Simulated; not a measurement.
**C2H3AlN (doublet): density, localisation and related maps**

```xyz
7

C     0.2665    0.8676   -0.4101
C    -0.4640    1.3633   -1.5641
Al    0.7515    0.8415   -3.1221
N     0.9393    0.4137    0.4411
H     2.1391    1.6679   -3.1833
H    -1.4749    0.9147   -1.6242
H    -0.5603    2.4696   -1.5300
```

Geometry: BLYP-D3(BJ)/def2-SVP.

Computed with an electronic-structure code, isolated molecule in a Gaussian basis; Kohn-Sham density functional theory, functional PBE0.

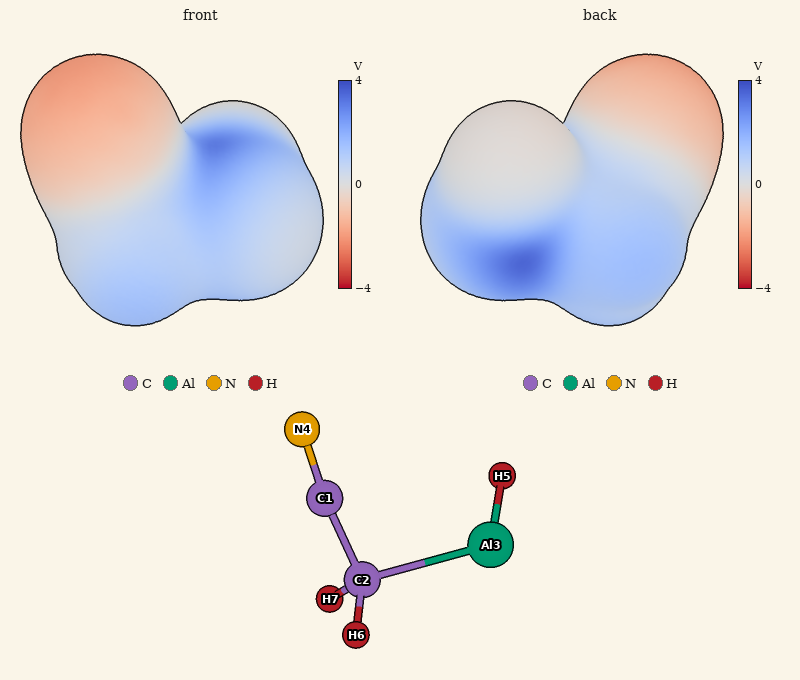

Figure 1. The molecular electrostatic potential painted on the density surface at 0.002 e/bohr³, seen from the front and from behind; red is negative and blue positive. The bare structure is drawn below in the same view.

Question: Which sites attract a positive test charge, and which a negative one?

Answer: A positive charge is drawn to the negative regions and a negative charge to the positive ones. The most negative region (about −1.9 V) lies over N4, the most positive (about +3.2 V) over Al3. N4 is a likely acceptor of a hydrogen bond.

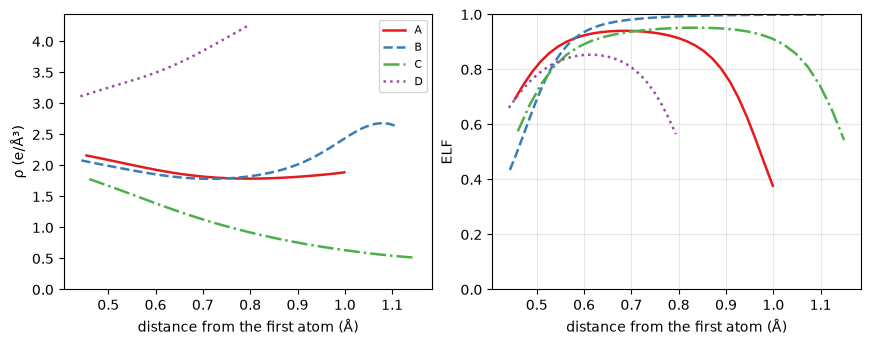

Figure 2. Total electron density and ELF along straight lines between neighbouring atoms. The curves leave out the atomic cores.

Question: Which curve belongs to which contact (C–Al, C–C, C–H and C–N)? The first atom named is at distance zero.

Answer: Curve A: C–C (1.45 Å): ρ at the midpoint is about 1.8 e/Å³; the ELF peaks at about 0.95 between the atoms: localised, covalent bonding. Curve B: C–H (1.11 Å): the density is about 1.9 e/Å³ at the midpoint; the ELF climbs to about 1 towards the hydrogen, as it does in any bond to H: a covalent bond by its length. Curve C: C–Al (2.04 Å): ρ at the midpoint is about 0.61 e/Å³; the ELF peaks at about 0.95 between the atoms (a shared but strongly polarised pair). Curve D: C–N (1.18 Å): ρ is about 3.5 e/Å³ halfway; the ELF peaks at about 0.85 between the atoms; a multiple bond.

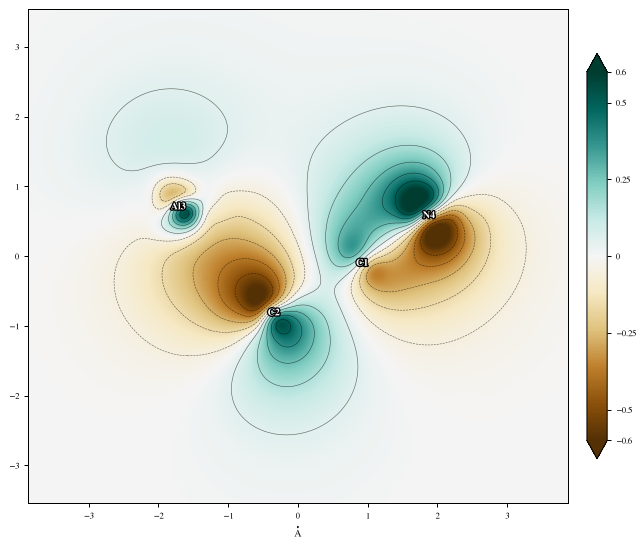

Figure 3. The HOMO (β) on the plane of atoms C1, C2 and Al3 (values in Å⁻³ᐟ²; the overall sign is arbitrary).

Question: Describe this orbital and give its energy.

Answer: By Hirshfeld shares it lies mainly on N4 (about 25 %), C2 (about 25 %), Al3 (about 20 %), C1 (about 15 %) and H5 (about 10 %). Its energy is −8.16 eV.

Cost: the run behind this (7 atoms in its input) needed 9.6 s on one thread of Arm Neoverse V2. Launch command: `dft run input.yaml --threads 1 --pin off --max-ram 2610MiB --events-out events.jsonl --progress --plain --runs-dir runs`. The host was shared, and the program was a development build.
